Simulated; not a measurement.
## Electronic structure of C3H6SSi in real space

The calculation's input:

```
crystal:
  periodic: [false, false, false]
  atoms:
    - {symbol: C, position_ang: [-1.246223, 0.222669, 0.860700]}
    - {symbol: C, position_ang: [-0.129736, -0.426741, 0.094290]}
    - {symbol: Si, position_ang: [1.695537, -0.052006, -0.310490]}
    - {symbol: C, position_ang: [0.151552, -0.094409, -1.311219]}
    - {symbol: S, position_ang: [-0.689740, 0.580526, -2.500585]}
    - {symbol: H, position_ang: [-1.236854, 1.303194, 0.704405]}
    - {symbol: H, position_ang: [-1.158922, 0.023511, 1.930213]}
    - {symbol: H, position_ang: [-2.216309, -0.147176, 0.517894]}
    - {symbol: H, position_ang: [-0.034679, -1.508902, 0.261667]}
    - {symbol: H, position_ang: [2.342920, 1.260529, -0.094780]}
    - {symbol: H, position_ang: [2.587854, -1.218095, -0.131595]}
basis:
  gaussian: {orbitals: def2-TZVPP}
hamiltonian: {xc: pbe0, dispersion: d4}
output: {orbitals: {seedname: orbitals}}
```

Command:

```sh
dft run in.yaml --threads 4 --pin off --events-out ev --progress --plain --max-ram 10444MiB
```

Geometry: PBE0-D4/def2-TZVP.

All numbers below come from RKS PBE0-D4/def2-TZVPP.

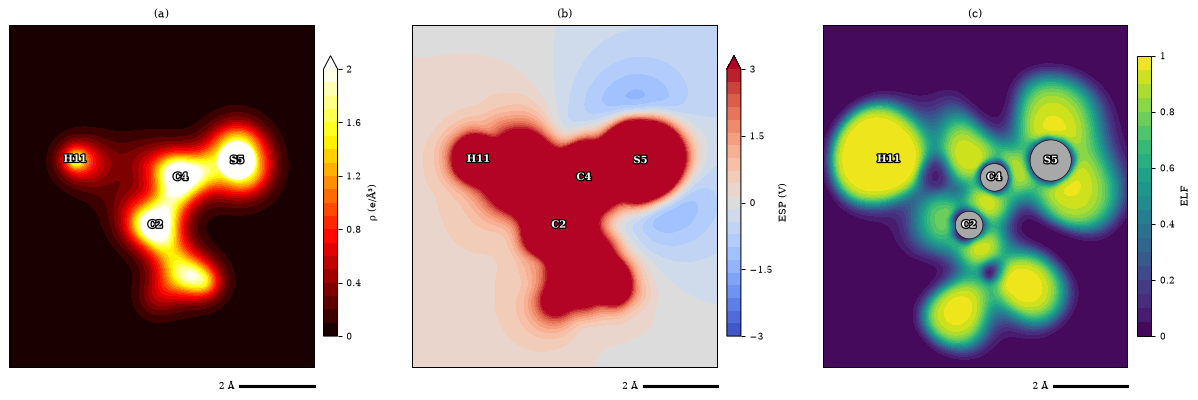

Figure 1. (a) electron density; (b) molecular electrostatic potential; (c) ELF on the plane of atoms C2, C4 and S5. Grey discs cover the atomic cores in the ELF map.

> Read the bonding off the picture.

- Atoms in the plane: C, S and H.
- C–C (1.47 Å): ρ is about 1.8 e/Å³ halfway; the ELF peaks at about 0.95 between the atoms; a covalent bond.
- C–S (1.61 Å): ρ at the midpoint is about 1.7 e/Å³; the ELF peaks at about 0.90 between the atoms: a covalent bond.
- The ELF also peaks beside S5, away from the bonds: lone-pair regions.
- In this plane, outside the dense part of the molecule, the potential is most negative (−1.3 V) near S5.

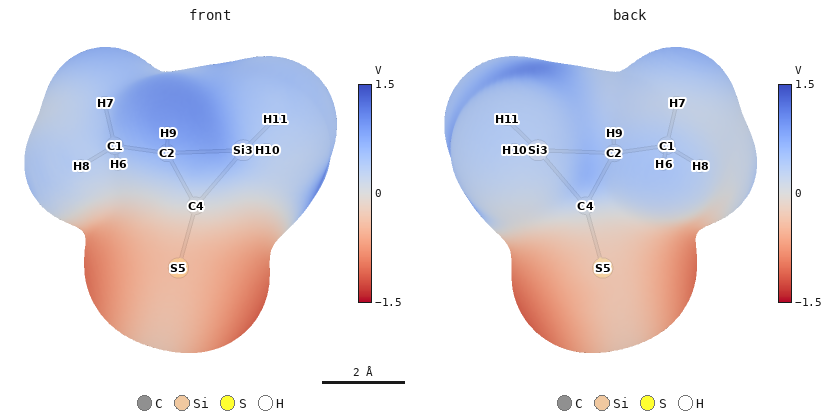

Figure 2. The molecular electrostatic potential painted on the density surface at 0.001 e/bohr³, seen from the front and from behind; the colour scale runs from red (negative) to blue (positive).

> Where is the surface potential most negative and most positive?

The most negative region (about −1.1 V) lies over S5, the most positive (about +1.0 V) over Si3 and H9.

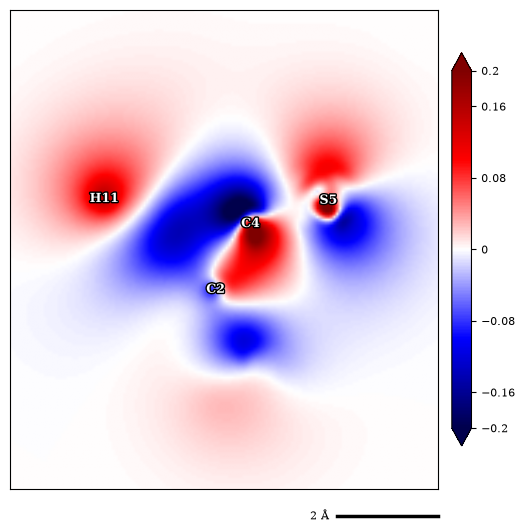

Figure 3. The LUMO on the plane of atoms C2, C4 and S5 (values in Å⁻³ᐟ²; the overall sign is arbitrary).

> What is the character of this orbital?

Its weight (Hirshfeld) is mainly on S5 (about 40 %), C4 (about 30 %), Si3 (about 15 %) and C2 (about 5 %); π-antibonding (π*) across S5–C4. Its energy is −2.32 eV.

Cost: a run of the PBE0-D4/def2-TZVPP single point behind this (11 atoms in its input) needed 4.9 s on 4 threads of Arm Neoverse V1. The host was shared, and the program was a development build.
